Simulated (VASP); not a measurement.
# CdTe: structure and properties in VASP

Aim: relax CdTe, then compute properties on the relaxed cell. The steps: relaxing cell and atoms (LDA), single point with fields (LDA), band structure (LDA), density of states (LDA), zone-centre phonons (LDA), independent-particle dielectric function (LDA) and a single point (LDA), changed input. The start is a cell from a database of measured crystal structures.

Method: LDA; plane waves and PAW (Cd, Te), in VASP 6.6.1.

The database entry behind the starting cell differs from later determinations by our own check (an axis about 1.1 % short against later determinations), so it need not match the best structure at ambient conditions.

### Step 1. Starting point

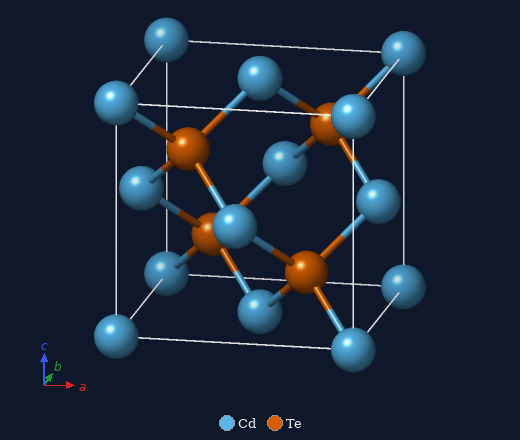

The cell as given, slightly off an axis (cadmium blue, tellurium orange). This picture shows the conventional cell, with its axes. Bonds to atoms that aren't drawn are left out. Some periodic images of atoms are drawn too.

### Step 2. Relaxing cell and atoms (LDA)

Properties are meant for the cell that this level of theory prefers, so cell and atoms are relaxed first (ISIF = 3) until forces and stress are small; EDIFFG sets the threshold. LDA, the lowest rung, knows the local density alone.

INCAR reads:

```
SYSTEM = CdTe
PREC = Accurate
ENCUT = 400
EDIFF = 1E-06
NELM = 100
ISMEAR = 0
SIGMA = 0.05
LREAL = .FALSE.
ALGO = Normal
GGA = CA
NBANDS = 15
LORBIT = 11
LWAVE = .FALSE.
LCHARG = .FALSE.
KPAR = 2
IBRION = 2
NSW = 60
ISIF = 3
EDIFFG = -0.01
```

POSCAR reads:

```
CdTe
1.0
    0.0000000000      3.2050000000      3.2050000000
    3.2050000000      0.0000000000      3.2050000000
    3.2050000000      3.2050000000      0.0000000000
Cd Te
1 1
Direct
    0.0000000000      0.0000000000      0.0000000000
    0.2500000000      0.2500000000      0.2500000000
```

KPOINTS reads:

```
Automatic mesh
0
Gamma
5 5 5
0 0 0
```

Potentials, in the order of the species: Cd and Te (LDA family, release 64).

Run with:

```bash
$ mpirun -np 2 vasp_std
```

The log of the run:

```text
[banner, memory and clock lines left out]
running    2 mpi-ranks, on    1 nodes
 distrk:  each k-point on    1 cores,    2 groups
 distr:  one band on    1 cores,    1 groups

 POSCAR found type information on POSCAR CdTe
 POSCAR found :  2 types and       2 ions
 LDA part: xc-table for (Slater(with rela. corr.)+CA(PZ))
 , standard interpolation
 POSCAR, INCAR and KPOINTS ok, starting setup
 FFT: planning ... GRIDC
 FFT: planning ... GRID_SOFT
 FFT: planning ... GRID
 WAVECAR not read
 entering main loop
       N       E                     dE             d eps       ncg     rms          rms(c)
DAV:   1     0.861838344208E+02    0.86184E+02   -0.72472E+03   300   0.849E+02
DAV:   2    -0.326999357707E+01   -0.89454E+02   -0.84959E+02   349   0.231E+02
DAV:   3    -0.624843679425E+01   -0.29784E+01   -0.29744E+01   370   0.441E+01
DAV:   4    -0.627628166584E+01   -0.27845E-01   -0.27844E-01   436   0.372E+00
DAV:   5    -0.627633680633E+01   -0.55140E-04   -0.55140E-04   398   0.156E-01    0.605E+00
DAV:   6    -0.605285393605E+01    0.22348E+00   -0.38990E-01   343   0.831E+00    0.487E+00
DAV:   7    -0.602964507292E+01    0.23209E-01   -0.10040E-01   335   0.223E+00    0.177E+00
DAV:   8    -0.602771432724E+01    0.19307E-02   -0.10786E-02   342   0.130E+00    0.472E-01
DAV:   9    -0.602743541864E+01    0.27891E-03   -0.80131E-04   363   0.325E-01    0.130E-01
DAV:  10    -0.602742473478E+01    0.10684E-04   -0.96142E-05   358   0.884E-02    0.565E-02
DAV:  11    -0.602742837998E+01   -0.36452E-05   -0.22316E-05   377   0.460E-02    0.315E-02
DAV:  12    -0.602742745580E+01    0.92417E-06   -0.21043E-06   328   0.141E-02
   1 F= -.60274275E+01 E0= -.60274275E+01  d E =-.602743E+01
 curvature:   0.00 expect dE= 0.000E+00 dE for cont linesearch  0.000E+00
 trial: gam= 0.00000 g(F)=  0.762E-46 g(S)=  0.325E-06 ort = 0.000E+00 (trialstep = 0.100E+01)
 search vector abs. value=  0.325E-06
 reached required accuracy - stopping structural energy minimisation
```

Wall time 3.4 s (2 MPI ranks of AMD EPYC 7R43, shared host); peak memory 0.2 GiB; 5.7 s of CPU time.

Lines that name or quote the potential files are left out of all logs, and their timing lines are given in words.

From OUTCAR (step 2):

```text
ion  position               nearest neighbor table
   1  0.000  0.000  0.000-   2 2.78   2 2.78   2 2.78   2 2.78
   2  0.250  0.250  0.250-   1 2.78   1 2.78   1 2.78   1 2.78

  LATTYP: Found a face centered cubic cell.
 ALAT       =     6.4100000000

 Subroutine GETGRP returns: Found 24 space group operations
 (whereof 24 operations were pure point group operations)

The static configuration has the point symmetry T_d .

 Found     10 irreducible k-points:

   k-points           NKPTS =     10   k-points in BZ     NKDIM =     10   number of bands    NBANDS=     15

   dimension x,y,z NGX =    30 NGY =   30 NGZ =   30
   dimension x,y,z NGXF=    60 NGYF=   60 NGZF=   60

   ENCUT  =  400.0 eV  29.40 Ry    5.42 a.u.   7.39  7.39  7.39*2*pi/ulx,y,z

   NELECT =      18.0000    total number of electrons

 k-points in reciprocal lattice and weights: Automatic mesh
   0.00000000  0.00000000  0.00000000       0.008
   0.20000000  0.00000000  0.00000000       0.064
   0.40000000  0.00000000  0.00000000       0.064
   0.20000000  0.20000000  0.00000000       0.048
   0.40000000  0.20000000  0.00000000       0.192
  -0.40000000  0.20000000  0.00000000       0.192
  -0.20000000  0.20000000  0.00000000       0.096
   0.40000000  0.40000000  0.00000000       0.048
  -0.40000000  0.40000000  0.00000000       0.096
  -0.40000000  0.40000000  0.20000000       0.192

 average (electrostatic) potential at core
       1 -39.6381       2 -92.0471

 E-fermi :   2.7032

 k-point     1 :       0.0000    0.0000    0.0000
  band No.  band energies     occupation
    ...
      5      -5.6564      2.00000
      6      -5.6564      2.00000
      7       2.4772      2.00000
      8       2.4772      2.00000
      9       2.4772      2.00000
     10       3.1224      0.00000
     11       6.9458      0.00000
     12       6.9458      0.00000
     13       6.9458      0.00000
     14       9.7309      0.00000
    ...

 k-point     2 :       0.2000    0.0000    0.0000
  band No.  band energies     occupation
    ...
      5      -5.6576      2.00000
      6      -5.6576      2.00000
      7       0.2015      2.00000
      8       2.1417      2.00000
      9       2.1417      2.00000
     10       4.3309      0.00000
     11       7.2952      0.00000
     12       7.4025      0.00000
     13       7.4025      0.00000
     14      10.7200      0.00000
    ...

 k-point     3 :       0.4000    0.0000    0.0000
  band No.  band energies     occupation
    ...
      5      -5.6491      2.00000
      6      -5.4073      2.00000
      7      -1.8659      2.00000
      8       1.7048      2.00000
      9       1.7048      2.00000
     10       4.2056      0.00000
     11       7.5761      0.00000
     12       7.5761      0.00000
     13       9.1811      0.00000
     14      10.5076      0.00000
    ...

  Total       -0.0021184     -0.0021184     -0.0021184     -0.0000000      0.0000000     -0.0000000
  in kB       -0.0515479     -0.0515479     -0.0515479     -0.0000000      0.0000000     -0.0000000
  external PRESSURE =      -0.0515479 kB  Pullay stress =       0.0000000 kB

  energy-cutoff  :      400.00
  volume of cell :       65.84
      direct lattice vectors                 reciprocal lattice vectors
     0.000000000  3.205000000  3.205000000    -0.156006240  0.156006240  0.156006240
     3.205000000  0.000000000  3.205000000     0.156006240 -0.156006240  0.156006240
     3.205000000  3.205000000  0.000000000     0.156006240  0.156006240 -0.156006240

 POSITION                                       TOTAL-FORCE (eV/Angst)
 -----------------------------------------------------------------------------------
      0.00000      0.00000      0.00000        -0.000000     -0.000000      0.000000
      1.60250      1.60250      1.60250         0.000000      0.000000     -0.000000
 -----------------------------------------------------------------------------------
    total drift:                                0.000001      0.000001      0.000000

  FREE ENERGIE OF THE ION-ELECTRON SYSTEM (eV)
  ---------------------------------------------------
  free  energy   TOTEN  =        -6.0274274558 eV

  energy  without entropy=       -6.0274274558  energy(sigma->0) =       -6.02742746

 reached required accuracy - stopping structural energy minimisation

 total charge
# of ion       s       p       d       tot
------------------------------------------
    1        0.486   0.341   9.518  10.345
    2        1.354   2.070   0.025   3.449
--------------------------------------------------
tot          1.841   2.411   9.543  13.794

[... 3 further parts left out ...]
```

The gap is read on the k-mesh alone, so it is an upper bound where the band edges lie off the mesh. The run keeps the 24 symmetry operations of its start, so it cannot find a distortion of lower symmetry.

Little changed from the start: no atom moved by 0.005 Å and no cell edge by 0.1 %.

Numbers from this step:

| Property | Result |
| --- | --- |
| electrons | 18 |
| bands | 15 |
| irreducible k-points | 10 |
| symmetry operations | 24 |
| free energy (TOTEN) | -6.027 eV |
| Fermi energy | 2.703 eV |
| pressure | -0.005155 GPa |
| metallic | no |
| valence top at k | 0, 0, 0 |
| conduction bottom at k | 0, 0, 0 |
| least direct gap at k | 0, 0, 0 |
| SCF cycles over all ionic steps | 12 |
| gap on the k-mesh | 0.6452 eV |
| least direct gap on the k-mesh | 0.6452 eV |

It ends with forces that vanish by symmetry and a pressure of -0.01 GPa. The volume lies +0.0 % from that of the database's start.

### Step 3. Single point with fields (LDA)

A single point on the relaxed cell gives a clean self-consistent state, with density, ELF and potential written out.

INCAR, as its differences from that of step 2:

```diff
@@ -13,7 +13,5 @@
 LWAVE = .FALSE.
-LCHARG = .FALSE.
-KPAR = 2
-IBRION = 2
-NSW = 60
-ISIF = 3
-EDIFFG = -0.01
+LCHARG = .TRUE.
+ISIF = 2
+LELF = .TRUE.
+LVHAR = .TRUE.
```

POSCAR is that of step 2.

KPOINTS is that of step 2.

Run with:

```bash
$ mpirun -np 2 vasp_std
```

The log of the run:

```text
[banner, memory and clock lines left out]
running    2 mpi-ranks, on    1 nodes
 distrk:  each k-point on    2 cores,    1 groups
 distr:  one band on    1 cores,    2 groups

 POSCAR found type information on POSCAR CdTe
 POSCAR found :  2 types and       2 ions
 LDA part: xc-table for (Slater(with rela. corr.)+CA(PZ))
 , standard interpolation
|                                                                             |
|           W    W    AA    RRRRR   N    N  II  N    N   GGGG   !!!           |
|           W    W   A  A   R    R  NN   N  II  NN   N  G    G  !!!           |
|           W    W  A    A  R    R  N N  N  II  N N  N  G       !!!           |
|           W WW W  AAAAAA  RRRRR   N  N N  II  N  N N  G  GGG   !            |
|           WW  WW  A    A  R   R   N   NN  II  N   NN  G    G                |
|           W    W  A    A  R    R  N    N  II  N    N   GGGG   !!!           |
|                                                                             |
|     The number of bands has been changed from the values supplied in        |
|     The orbitals not found in the WAVECAR file will be initialized with     |
|     random numbers, which is usually adequate. For correlated               |
|     calculations, however, you should redo the groundstate calculation.     |
|     I found NBANDS = 15. Now, NBANDS = 16.                                  |
|                                                                             |

 POSCAR, INCAR and KPOINTS ok, starting setup
 FFT: planning ... GRIDC
 FFT: planning ... GRID_SOFT
 FFT: planning ... GRID
 WAVECAR not read
 entering main loop
       N       E                     dE             d eps       ncg     rms          rms(c)
DAV:   1     0.819456243082E+02    0.81946E+02   -0.71993E+03   336   0.785E+02
DAV:   2    -0.340618737716E+01   -0.85352E+02   -0.82303E+02   400   0.214E+02
DAV:   3    -0.624733577695E+01   -0.28411E+01   -0.28381E+01   384   0.410E+01
DAV:   4    -0.627627438772E+01   -0.28939E-01   -0.28937E-01   480   0.349E+00
DAV:   5    -0.627633676102E+01   -0.62373E-04   -0.62373E-04   400   0.152E-01    0.605E+00
DAV:   6    -0.605302396816E+01    0.22331E+00   -0.37102E-01   400   0.779E+00    0.484E+00
DAV:   7    -0.602961827322E+01    0.23406E-01   -0.95484E-02   376   0.209E+00    0.177E+00
DAV:   8    -0.602769497835E+01    0.19233E-02   -0.10843E-02   352   0.123E+00    0.432E-01
DAV:   9    -0.602743462272E+01    0.26036E-03   -0.80213E-04   416   0.318E-01    0.117E-01
DAV:  10    -0.602742494263E+01    0.96801E-05   -0.90967E-05   360   0.839E-02    0.524E-02
DAV:  11    -0.602742823565E+01   -0.32930E-05   -0.22111E-05   392   0.444E-02    0.282E-02
DAV:  12    -0.602742746044E+01    0.77522E-06   -0.17528E-06   344   0.133E-02
   1 F= -.60274275E+01 E0= -.60274275E+01  d E =-.609030E-15
```

Wall time 4 s (2 MPI ranks); peak memory 0.2 GiB; 7 s of CPU time.

Parts of OUTCAR (step 3):

```text
The static configuration has the point symmetry T_d .

 Found     10 irreducible k-points:

   k-points           NKPTS =     10   k-points in BZ     NKDIM =     10   number of bands    NBANDS=     16

   NELECT =      18.0000    total number of electrons

 E-fermi :   2.7405

 k-point     2 :       0.2000    0.0000    0.0000
  band No.  band energies     occupation
    ...
      5      -5.6575      2.00000
      6      -5.6575      2.00000
      7       0.2015      2.00000
      8       2.1417      2.00000
      9       2.1417      2.00000
     10       4.3309      0.00000
     11       7.2952      0.00000
     12       7.4025      0.00000
     13       7.4025      0.00000
     14      10.7199      0.00000
    ...

 k-point     3 :       0.4000    0.0000    0.0000
  band No.  band energies     occupation
    ...
      5      -5.6491      2.00000
      6      -5.4072      2.00000
      7      -1.8659      2.00000
      8       1.7048      2.00000
      9       1.7048      2.00000
     10       4.2056      0.00000
     11       7.5761      0.00000
     12       7.5761      0.00000
     13       9.1811      0.00000
     14      10.5076      0.00000
    ...

  Total       -0.0029583     -0.0029583     -0.0029583      0.0000000     -0.0000000      0.0000000
  in kB       -0.0719856     -0.0719856     -0.0719856      0.0000000     -0.0000000      0.0000000
  external PRESSURE =      -0.0719856 kB  Pullay stress =       0.0000000 kB

 POSITION                                       TOTAL-FORCE (eV/Angst)
 -----------------------------------------------------------------------------------
      0.00000      0.00000      0.00000         0.000000      0.000000      0.000000
      1.60250      1.60250      1.60250        -0.000000     -0.000000     -0.000000
 -----------------------------------------------------------------------------------
    total drift:                                0.000001      0.000001      0.000000

  FREE ENERGIE OF THE ION-ELECTRON SYSTEM (eV)
  ---------------------------------------------------
  free  energy   TOTEN  =        -6.0274274604 eV

  energy  without entropy=       -6.0274274604  energy(sigma->0) =       -6.02742746

[... 10 parts as in an earlier step ...]

[... 3 further parts left out ...]
```

This step gave:

```yaml
scf_cycles: 12
bands: 16
fermi_energy: 2.740 eV
pressure: -0.007199 GPa
```

Valence electrons inside each PAW sphere by angular momentum. Sphere charges, by row:

| atom | s (e) | p (e) | d (e) | tot (e) |
| --- | --- | --- | --- | --- |
| Cd1 | 0.486 | 0.341 | 9.518 | 10.35 |
| Te2 | 1.354 | 2.07 | 0.025 | 3.449 |

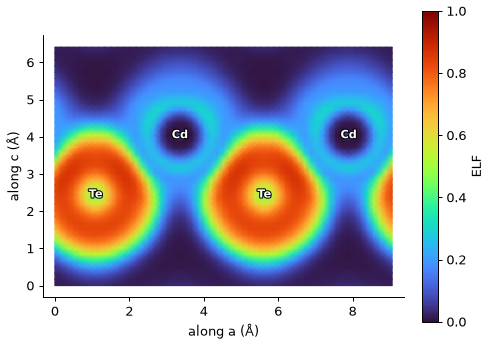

ELF in the ac plane of a cell with a along [110], b along [-110] and c along [001] of the cube at fractional y = 0.000, with atoms of Cd and Te within 0.2 Å of it. It is the smooth field of the valence electrons, not physical close to the nuclei. The map starts off the cell's origin, so that atoms lie inside it.

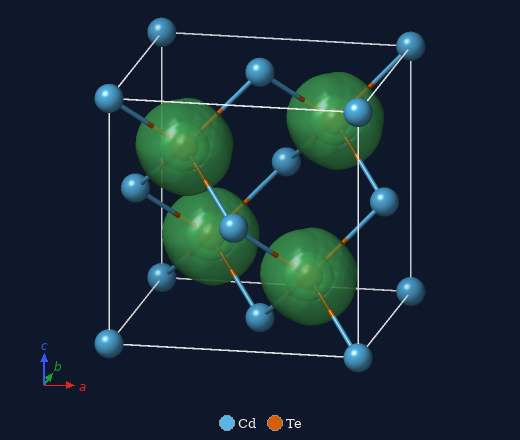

Surface of ELF = 0.79. Bonds to atoms that aren't drawn are left out.

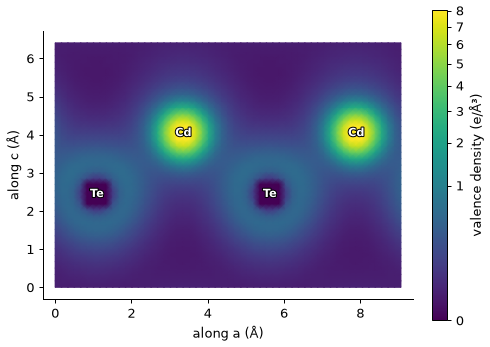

Valence density in the ac plane of a cell with a along [110], b along [-110] and c along [001] of the cube at fractional y = 0.000, with atoms of Cd and Te within 0.2 Å of it. It is the smooth field of the valence electrons, not physical close to the nuclei. The map starts off the cell's origin, so that atoms lie inside it. The colour scale is stretched toward low values.

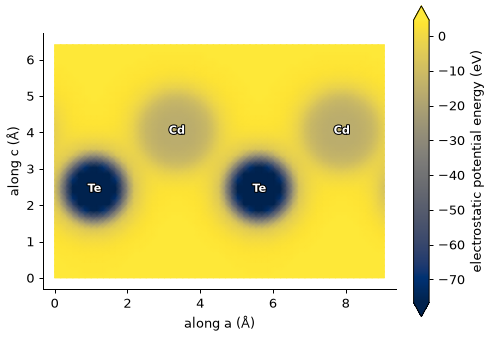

Electrostatic potential energy in the ac plane of a cell with a along [110], b along [-110] and c along [001] of the cube at fractional y = 0.000, with atoms of Cd and Te within 0.2 Å of it. With pseudopotentials it is smooth inside the atoms' cores, unlike the true potential. The map starts off the cell's origin, so that atoms lie inside it.

In this run the pressure is -0.01 GPa, small enough to go on.

[end of part 1 of 3]

[Lines on the potential files, build, host, timing and source positions are cut from VASP's logs without a mark.]

[Logs are printed without paths, hosts, clocks, repeated set-up lines and the standing remarks that a program may print on its own settings, such as how far it seeks lower states.]

[Hosts, paths, dates, database ids (printed as entryN), source tags and the programs' standing remarks are cut or masked in the printed files.]

[A measured line is paired with the nearest computed mode of its activity, which favours agreement.]

[In band tables of VASP the shares of atoms and orbitals are scaled to a sum of 1 inside the atoms' spheres.]
